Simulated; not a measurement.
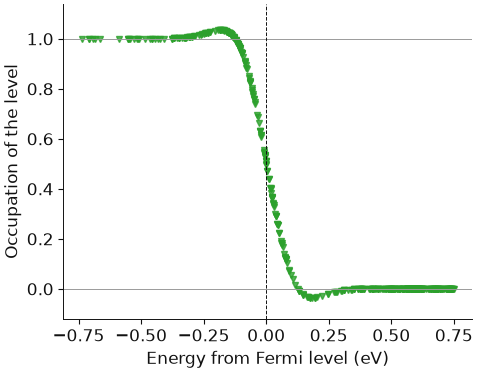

Occupations of the one-electron levels of the k mesh against their energy, from a run on PrNi, space group Cmcm (No. 63), 4 atoms in the cell, with the program.

Name the smearing function and its width.

Answer. Methfessel-Paxton smearing with a width of 0.15 eV. The occupations overshoot on both sides, up to 1.035 below the Fermi level and down to −0.035 above it; for the first-order scheme these extremes (±0.035) lie 1.22 widths, here 0.18 eV, from the Fermi level.

Run time: the run behind this (4 atoms in its input) took 92 s of wall time on one thread (processor not recorded). The program was a development build.
